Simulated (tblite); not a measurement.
Molecular dynamics of C$_{6}$H$_{11}$N

C$_{6}$H$_{11}$N (3,3-dimethylbutanenitrile), SMILES CC(C)(C)CC#N, computed with GFN2-xTB Langevin dynamics, gas phase (tblite 0.8.0).

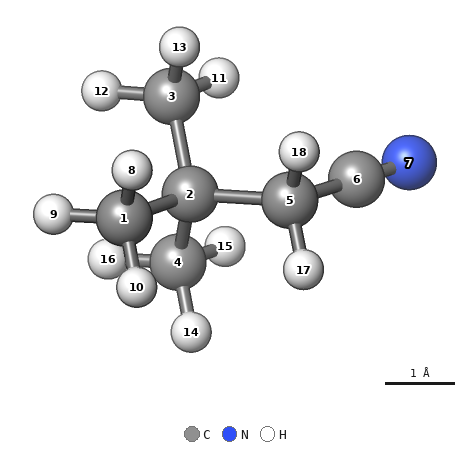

Figure 1. The input geometry (ball-and-stick view, seen at a tilt; atoms are numbered from 1 in the order of the input). Bond lengths as drawn: C–C 1.44 to 1.54 Å, C–H 1.09 Å and C–N 1.14 Å.

**Input**
```
{"job": {"dt": 1.5, "steps": 5000, "equilibration": 400, "friction": 0.005, "h_mass": 4.0, "temperature": 800, "xc": "GFN2-xTB", "basis": "xTB", "kind": "md"}, "charge": 0, "multiplicity": 1}
C     -1.369181     0.136138     1.032431
C     -0.195714     0.072475     0.053435
C      0.376114     1.474756    -0.161385
C     -0.664687    -0.509133    -1.281265
C      0.896860    -0.839499     0.654575
C      2.038542    -0.961363    -0.212725
N      2.943283    -1.055123    -0.905905
H     -1.053643     0.546049     1.989875
H     -2.155254     0.772747     0.633172
H     -1.787090    -0.854177     1.202626
H      1.224863     1.441959    -0.841419
H     -0.380433     2.129693    -0.587532
H      0.708225     1.905349     0.781594
H     -1.073510    -1.508735    -1.145144
H      0.163605    -0.569893    -1.984200
H     -1.438673     0.119346    -1.715861
H      0.493758    -1.841454     0.829386
H      1.237897    -0.433867     1.611717
```

The first line tells a small driver script what to run in tblite; the rest is the geometry in Å.

Hardware: 1 CPU thread, shared host.

Run as:
```bash
OMP_NUM_THREADS=1 python <driver script> task.json out
```

**The program's output**
```
t/fs     T/K   E - E0/eV
     0.0    922.2    -0.0000
   337.5    736.0     1.6783
   675.0    707.8     1.0844
  1012.5    612.7     1.4763
  1350.0    530.7     1.4432
  1687.5    987.5     1.8551
  2025.0    978.9     1.9768
  2362.5    700.0     1.2589
  2700.0    818.3     1.5265
  3037.5    692.3     1.6490
  3375.0    867.1     1.6332
  3712.5    667.8     1.9874
  4050.0    936.7     1.6661
  4387.5    964.3     1.1802
  4725.0    867.5     2.0598
  5062.5    767.4     1.7810
  5400.0    967.0     1.7388
  5737.5    560.7     2.1319
  6075.0    597.7     1.1564
  6412.5    416.4     1.5758
  6750.0    521.1     1.3660
  7087.5    645.0     1.4542
  7425.0    483.3     1.1530
  7762.5    914.7     1.0665
  8100.0    824.2     1.7595
```

**Trajectory as extended XYZ (Å, eV, eV/Å), 12 of the 25 frames kept, from step=0 to step=5400**
```
18
Properties=species:S:1:pos:R:3:forces:R:3 step=0 time_fs=0.0 energy=-581.02578 temperature=922.2
C    -1.3692    0.1361    1.0324    0.0000   0.0000   0.0010
C    -0.1957    0.0725    0.0534    0.0000   0.0000   0.0010
C     0.3761    1.4748   -0.1614    0.0010   0.0000  -0.0010
C    -0.6647   -0.5091   -1.2813    0.0000   0.0010   0.0010
C     0.8969   -0.8395    0.6546    0.0000   0.0000   0.0000
C     2.0385   -0.9614   -0.2127    0.0010   0.0010   0.0000
N     2.9433   -1.0551   -0.9059    0.0000   0.0000   0.0020
H    -1.0536    0.5460    1.9899    0.0010  -0.0030   0.0020
H    -2.1553    0.7727    0.6332   -0.0010   0.0000  -0.0010
H    -1.7871   -0.8542    1.2026    0.0010   0.0000   0.0000
H     1.2249    1.4420   -0.8414    0.0000   0.0000   0.0000
H    -0.3804    2.1297   -0.5875    0.0000   0.0000   0.0000
H     0.7082    1.9053    0.7816    0.0000   0.0010  -0.0010
H    -1.0735   -1.5087   -1.1451    0.0000   0.0010   0.0000
H     0.1636   -0.5699   -1.9842   -0.0010  -0.0020   0.0000
H    -1.4387    0.1193   -1.7159    0.0010   0.0010   0.0000
H     0.4938   -1.8415    0.8294   -0.0010   0.0010  -0.0010
H     1.2379   -0.4339    1.6117   -0.0010   0.0000  -0.0010
18
Properties=species:S:1:pos:R:3:forces:R:3 step=450 time_fs=675.0 energy=-579.94139 temperature=707.8
C     0.4996    0.4088    1.7374   -1.2750   2.9020  -1.1110
C     1.0852    1.0825    0.4166    0.8910  -1.1300  -0.0760
C     1.9701    2.3317    0.7276   -0.7400  -0.0450  -0.6920
C     0.0488    1.5011   -0.6176   -1.7210   1.4070  -0.1740
C     1.8569   -0.1662   -0.2311   -0.4080   0.8570   0.0730
C     1.9230   -0.0519   -1.6600    0.6060   0.3170   0.6830
N     1.8464    0.2100   -2.7683    0.2990  -0.3390  -0.6940
H     1.2846    0.2212    2.4420    0.1250   0.2230   0.3470
H    -0.2503    1.2046    2.0450    0.9980  -0.9010   0.5510
H    -0.1022   -0.4806    1.6235    0.1800  -0.2170  -0.5470
H     2.4244    2.7416   -0.2092   -0.3780  -0.5060   0.7990
H     1.3310    3.1137    1.1617   -0.0820  -0.2080  -0.3890
H     2.7168    2.1996    1.4784    0.7040  -0.5850   0.2200
H    -0.8076    0.8662   -0.4125   -0.2070  -0.4140  -0.6920
H     0.3980    1.4134   -1.7098   -0.7830   0.4250   2.0180
H    -0.4407    2.5535   -0.4501    1.4130  -1.5330  -0.2490
H     1.2632   -1.0590   -0.0575   -0.1260  -0.1680   0.1830
H     2.7929   -0.2701    0.2945    0.5040  -0.0860  -0.2480
18
Properties=species:S:1:pos:R:3:forces:R:3 step=900 time_fs=1350.0 energy=-579.58255 temperature=530.7
C     2.5259    2.7400    0.6565    1.3840   0.5650  -1.4770
C     1.4988    2.2411   -0.4113    1.2090  -1.2130  -1.0250
C     0.4748    3.3621   -0.8599    1.9450   0.0460   4.0690
C     0.8467    0.9582    0.2234    1.9120   0.8050  -0.3330
C     2.2316    1.8367   -1.8463    0.0860  -0.5600   4.5060
C     1.7546    0.7494   -2.5494   -1.6080  -2.3190  -3.1340
N     1.4737   -0.0591   -3.3388    0.3490   1.2040   1.7640
H     3.1543    3.6416    0.3580   -0.6920  -1.1150  -0.2900
H     2.0027    3.1162    1.4859   -0.8640   0.1280   1.1680
H     3.2581    1.9736    1.0140   -0.8370   0.4170  -0.5550
H    -0.1756    2.9335   -1.5249   -1.2420  -0.3250  -1.8150
H    -0.0918    3.7387    0.0302    0.0740  -0.7090  -0.4370
H     1.0607    4.2466   -1.0756   -0.0870  -0.0920  -1.0230
H     0.3597    1.4540    1.0387   -0.8130  -0.9130   0.5780
H     1.6253    0.1980    0.5641   -0.8100   1.2830  -0.1980
H     0.2660    0.4193   -0.4944   -0.8240   0.0740  -0.0990
H     3.2632    1.5701   -1.7274    0.9390   0.0330   0.6850
H     2.1850    2.7489   -2.2658   -0.1230   2.6920  -2.3860
18
Properties=species:S:1:pos:R:3:forces:R:3 step=1575 time_fs=2362.5 energy=-579.76684 temperature=700.0
C     0.3321    3.3928   -0.3078   -3.1480   1.1990  -0.1110
C     1.4853    2.6177   -0.8485   -1.0650  -1.3500   0.0270
C     1.9279    1.8119    0.4234    0.3740   0.8550  -1.0910
C     2.6046    3.4447   -1.3695    1.5670   0.5620  -1.2640
C     0.8780    1.7690   -2.0322    3.3850  -1.4380  -1.0790
C     1.9206    0.8480   -2.6970   -3.0330   3.2310   2.2930
N     2.5768    0.1264   -3.2507    1.7920  -1.7550  -1.2830
H     0.5354    3.8776    0.6868   -0.2100  -0.3690  -1.1610
H    -0.1782    4.1641   -1.0174    1.2740  -0.9900   1.0470
H    -0.5007    2.6227   -0.1812    0.7940   1.0710   0.3110
H     1.0225    1.4512    0.9964    1.5320  -0.1990  -0.8320
H     2.7289    1.1394    0.0553   -0.9080  -0.3250   0.8710
H     2.4319    2.6068    1.0065   -0.2550  -0.6910   0.1620
H     3.6259    3.1382   -1.1161   -0.2540  -0.9740  -0.3330
H     2.6646    4.4197   -0.9738   -0.7580   1.4330   0.7350
H     2.5479    3.6042   -2.4633    0.0730  -0.3420   0.4470
H     0.5163    2.3328   -2.8953   -0.0760   0.4330   0.4670
H     0.1727    1.0239   -1.7741   -1.0840  -0.3520   0.7940
18
Properties=species:S:1:pos:R:3:forces:R:3 step=2025 time_fs=3037.5 energy=-579.37682 temperature=692.3
C     0.4686    2.3881   -0.0229   -2.4260  -3.3580   2.7040
C     1.7398    1.5434   -0.1534   -0.6890   1.6210   0.1900
C     1.5166    0.1314    0.1484   -0.5470  -2.5040   2.6640
C     2.6684    2.2921    0.8318    0.7160  -2.9510   0.5720
C     1.9680    1.6544   -1.6774    4.0330   3.2430   1.5260
C     2.9317    0.7213   -2.1521   -0.1640  -2.5580  -2.2560
N     3.3628   -0.1833   -2.7474   -0.0960   1.8220   1.4290
H     0.1050    2.2898    1.0641    0.5920   0.5310  -1.1100
H     0.5808    3.3838   -0.2541    0.1310   1.8380  -0.6720
H    -0.3897    1.8921   -0.5237    0.5440   0.5870  -0.3190
H     0.8813   -0.3144   -0.6301    0.1970  -0.1920   0.6710
H     2.4251   -0.4561    0.3189    0.3070   0.2000  -1.0870
H     1.1229   -0.0632    1.2251   -0.4380   0.7090  -1.6880
H     3.6816    1.8999    1.0267   -0.2360   0.2420  -0.9890
H     2.2892    2.3389    1.8425   -0.7600  -0.3920   0.2000
H     2.5724    3.2260    0.4681    0.9610   3.3350  -0.8930
H     2.4668    2.7412   -1.8129   -0.9620  -1.8460  -0.1050
H     1.0716    1.6480   -2.2101   -1.1630  -0.3250  -0.8370
18
Properties=species:S:1:pos:R:3:forces:R:3 step=2475 time_fs=3712.5 energy=-579.03837 temperature=667.8
C    -0.2808    1.7390    0.3304    1.7260  -2.1370  -0.9380
C     1.3131    1.8969    0.6035   -3.5890  -1.7640   2.4710
C     1.4753    1.5646    2.1211    1.6550  -1.3020  -0.4900
C     1.8311    3.1837    0.2098    2.0460   4.4720  -0.4080
C     2.1738    0.9806   -0.1695    0.7290  -2.7010  -1.3870
C     3.5547    0.7556    0.3228   -3.8630   1.6620  -1.7480
N     4.6256    0.6106    0.6170    2.9750  -0.5780   0.9800
H    -0.7186    0.7709   -0.0962    1.3980   1.1910  -0.1420
H    -0.7770    1.7546    1.2260   -0.8360   0.0690   2.7040
H    -0.6862    2.5666   -0.1397   -0.3520   1.4220  -1.6790
H     1.7578    0.4488    2.2874   -0.3280   1.8500  -0.3300
H     2.3033    2.2106    2.3553    0.6930  -0.2370   0.7980
H     0.7149    1.7733    2.8424   -0.7830   0.2890  -0.2390
H     2.9485    3.1149    0.0388   -0.8060   0.1820   0.7880
H     1.6953    4.2022    0.8189   -0.2460  -2.3680  -0.9850
H     1.5185    3.3394   -0.8129   -0.5710   0.6760  -0.2640
H     2.1061    1.3052   -1.2884    0.5320  -1.0220   1.7080
H     1.8277   -0.0656    0.0102   -0.3800   0.2960  -0.8400
18
Properties=species:S:1:pos:R:3:forces:R:3 step=2925 time_fs=4387.5 energy=-579.84560 temperature=964.3
C     1.5831    1.7439    0.1728    0.8090  -1.2270  -0.5040
C     2.9290    1.1548    0.6410    2.1130  -0.1080  -1.4610
C     2.9356    0.2107    1.8047    0.8070   1.5700   1.0820
C     4.0728    2.2524    0.8971   -3.7520  -0.4730  -2.4990
C     3.4957    0.2887   -0.5848   -0.0990   2.7240   0.1730
C     4.8532    0.0288   -0.2297    0.4740   0.3300  -1.4000
N     5.9756   -0.1218   -0.0838    0.3270  -0.2920   0.3340
H     1.0735    0.8985   -0.3030   -0.2730   0.3040   0.0890
H     0.8989    2.2422    0.8157   -0.0540  -0.0050   1.1860
H     1.8160    2.4665   -0.5754    0.1510   0.4770  -0.7850
H     2.4504    0.7484    2.5798   -0.7260   0.2040   1.1210
H     2.4705   -0.6955    1.6464   -1.1240  -1.7770  -0.4550
H     3.9400    0.0167    2.1947    0.0060  -0.0150  -0.4070
H     4.9774    1.8793    1.1776    1.9360  -1.0890   1.2650
H     3.6016    2.9088    1.5709    0.1070   1.1910   0.6730
H     4.2380    2.6485   -0.1092   -0.0900   0.7610   0.3400
H     3.2741    0.7753   -1.5920    0.9560  -0.1830   1.1780
H     3.0646   -0.6363   -0.6603   -1.5650  -2.3920   0.0710
18
Properties=species:S:1:pos:R:3:forces:R:3 step=3375 time_fs=5062.5 energy=-579.24473 temperature=767.4
C     3.6455    0.6733    0.5675    0.8290   2.8880  -0.9790
C     4.9410    0.6135    1.4274   -0.2200   2.9630   0.2700
C     4.8752   -0.1222    2.7173   -0.5590  -3.3270  -0.8050
C     5.4541    2.0824    1.7376    1.4420  -0.4840   0.4910
C     6.0269    0.1027    0.5483    1.5840  -2.0570  -1.3400
C     7.3929    0.1369    1.1884   -0.6060   0.7110   0.2560
N     8.3588    0.4977    1.7154   -1.2950  -1.0670  -0.9000
H     3.2637   -0.2367    0.3503   -1.5630  -3.1650   0.5080
H     2.8129    1.4248    0.7226    1.1950  -0.9130   0.8210
H     3.9316    0.9053   -0.4765    0.4790   0.6700   0.2430
H     5.7998   -0.1721    3.2522    0.3680   0.7470   0.4170
H     4.0315    0.2151    3.2389   -0.7450   0.4820   1.2270
H     4.6952   -1.2521    2.5341   -0.0860   1.3790  -0.0320
H     6.4288    2.2168    1.1937   -1.0790   0.3980   0.6500
H     5.6642    2.3227    2.7848    0.2950  -0.9730   0.2050
H     4.8231    2.8975    1.5613   -1.3300   0.7670  -1.2770
H     6.1340    0.9053   -0.2096    0.0240  -1.0760  -0.4790
H     5.6807   -0.9568    0.1036    1.2670   2.0580   0.7220
18
Properties=species:S:1:pos:R:3:forces:R:3 step=3825 time_fs=5737.5 energy=-578.89383 temperature=560.7
C     6.4292    3.2677    0.7036    4.0400   0.4880  -0.5880
C     7.1881    2.8409    2.0479   -1.0670  -0.8150  -2.1580
C     6.5069    1.4554    2.4219    6.4270   0.2800  -0.0830
C     6.9389    3.8130    3.2068   -0.5100   0.6690   0.7430
C     8.6690    2.4124    1.6231    0.4850   0.1870  -1.2420
C     9.0802    1.6544    2.7815    0.0930   2.0550  -0.8960
N     9.0427    1.3446    3.8735    0.8470  -1.0890   1.3970
H     6.5854    2.3968    0.0252   -0.6560   0.7320   0.3750
H     5.4337    3.5552    0.8370   -1.1760   0.0850   0.2440
H     6.9979    4.1513    0.1712   -1.0320  -1.3880   1.0740
H     6.8770    1.4368    3.4540   -1.1700  -1.0930  -0.0980
H     5.5288    1.3373    2.2427   -3.0180  -0.2230  -0.4590
H     7.2113    0.6927    1.8236   -2.2990   0.9100   1.2640
H     6.8072    3.3821    4.2292    0.7720  -0.3300  -0.8510
H     5.9123    4.1656    3.0457    0.2610   0.4200  -0.2180
H     7.6048    4.6959    3.3660   -0.3440  -0.8310  -0.7120
H     9.3733    3.2400    1.2106   -1.0770  -0.9680   1.3770
H     8.6969    1.6718    0.7501   -0.5770   0.9120   0.8300
18
Properties=species:S:1:pos:R:3:forces:R:3 step=4500 time_fs=6750.0 energy=-579.65980 temperature=521.1
C     5.2876    5.1121   -0.1182    3.2750  -0.4180   0.1910
C     6.2102    4.6025    1.0853   -1.5610  -0.6310  -0.1410
C     5.5799    4.9854    2.4141   -1.9520  -1.4680   0.8230
C     7.5762    5.1849    1.0661    1.9510  -0.0960  -0.4560
C     6.1520    3.0919    0.8986    1.0720  -1.0690   0.3790
C     6.8165    2.3067    1.9069   -1.6380   1.7850  -0.8210
N     7.3375    1.8168    2.7750    1.3410  -1.4420   1.8820
H     4.4269    4.5213   -0.3225   -0.3310  -0.5550   0.0490
H     4.9695    6.1312   -0.0355    0.2240   0.4990   0.0720
H     6.0963    4.9653   -0.8897   -1.5260   0.5650  -0.2060
H     6.1769    5.1055    3.3507   -0.0410  -1.0740  -0.9950
H     5.1201    5.9592    2.3772   -0.5270   0.2330  -0.4370
H     4.7493    4.1481    2.4857    1.2490   1.9370   0.8420
H     8.1956    4.9555    1.9898   -0.9520   0.2530  -1.0800
H     7.2872    6.2044    1.0148    0.7970   1.3910   0.2280
H     8.2461    4.9787    0.1754   -0.9440  -0.0890   0.8240
H     6.6955    2.6850    0.0753    0.6380   0.4800  -1.5320
H     5.1615    2.7532    0.7138   -1.0730  -0.3000   0.3770
18
Properties=species:S:1:pos:R:3:forces:R:3 step=4950 time_fs=7425.0 energy=-579.87278 temperature=483.3
C     6.4969    4.8595   -1.0398   -0.9840  -2.2700   0.6050
C     7.5212    5.2495    0.0115    0.5460   1.0280  -0.4720
C     6.8108    6.1953    0.8894   -0.2380   0.4580   3.7580
C     8.6120    6.0601   -0.6975   -0.2550  -0.8170  -2.4790
C     8.2031    4.1716    0.8281    2.2180  -0.9900   1.3180
C     8.9206    4.6196    2.1043   -1.8030   0.1250  -1.9200
N     9.4062    5.1130    3.0135    0.1480  -0.3640  -0.0030
H     5.6196    4.3070   -0.5102    1.4360   0.5540  -1.0610
H     6.0724    5.7603   -1.4172   -0.1960   0.5250  -0.4550
H     6.8972    4.2516   -1.8898   -0.3790   0.3570   0.8700
H     7.4052    6.4224    1.8027    0.2530  -0.2170  -0.3210
H     6.6314    7.1932    0.5596   -0.7320   0.2080  -0.9180
H     5.9556    5.6979    1.3589   -0.4410   0.4020  -0.4990
H     9.5576    6.1400   -0.2000    0.1430   0.2130   0.5410
H     8.1905    7.0643   -0.9336    0.6890  -0.8100  -0.1290
H     8.8337    5.4564   -1.6742   -0.1760   1.3980   1.2770
H     9.0814    3.9201    0.2147   -0.0580  -0.5830  -0.0230
H     7.6858    3.2148    1.0458   -0.1720   0.7830  -0.0880
18
Properties=species:S:1:pos:R:3:forces:R:3 step=5400 time_fs=8100.0 energy=-579.26631 temperature=824.2
C     9.3886    4.0304   -3.1595    2.3340   1.1930   5.8400
C     9.1325    5.3912   -2.2198    1.3850  -1.5970  -0.4360
C     7.9396    6.0086   -2.9025   -1.6520   2.4320   0.6050
C    10.4217    6.2909   -2.1872    0.2900  -0.5950   0.5780
C     8.9454    4.8562   -0.7164    0.5930  -2.0960  -2.5870
C     8.6363    5.9139    0.1536    0.7210  -3.3130  -2.2010
N     8.5448    6.8207    0.7895   -0.7170   3.9010   2.8720
H     8.5476    3.3982   -3.2259   -0.6530  -0.6180   0.3780
H     9.6371    4.3805   -4.0753    1.1360   0.6920  -2.5420
H    10.3271    3.5481   -2.5223   -2.2540   0.5810  -2.1730
H     7.5133    7.0727   -2.5760    1.1210  -2.0300   0.3910
H     8.0615    6.2699   -3.9657    0.2970  -0.9890   0.2900
H     7.1428    5.2888   -2.7057   -0.2700   0.3440  -0.5940
H    10.9860    6.2593   -1.1840   -1.2480   0.3390  -1.3410
H    10.1594    7.2936   -2.4955   -0.0690   0.2740   0.5170
H    11.1859    5.9947   -2.8994   -0.1280  -0.4310  -0.2760
H     9.9582    4.3635   -0.5333   -1.1240   0.7850   0.4010
H     8.2359    3.9772   -0.7384    0.2400   1.1270   0.2780
```

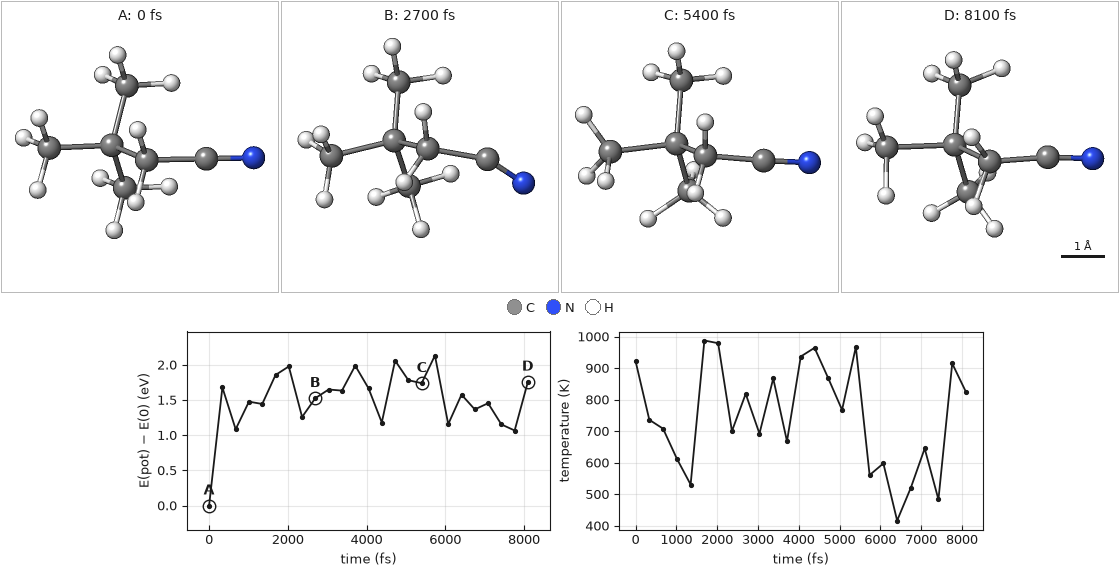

Figure 2. Frames of the molecular dynamics (ball-and-stick, seen at a tilt) above the curves, on which the letters mark them. The trajectory kept here has 25 frames over 8100 fs. The temperature starts at 922 K, ranges from 416 to 988 K and averages 728 K over the second half. The potential energy ends 1.759 eV above its first value. After an unweighted best fit of the last frame on the first, the root-mean-square displacement is 0.40 Å, and H14 has moved furthest (0.87 Å).

**Key numbers**

```tsv
quantity	value
outcome	finished
mean temperature over the second half	728 K
trajectory	25 frames kept, 8100 fs
wall time	27 s
peak memory	0.5 GiB
```

Hardware used: one thread of Arm Neoverse V2. The machine was shared with other jobs.
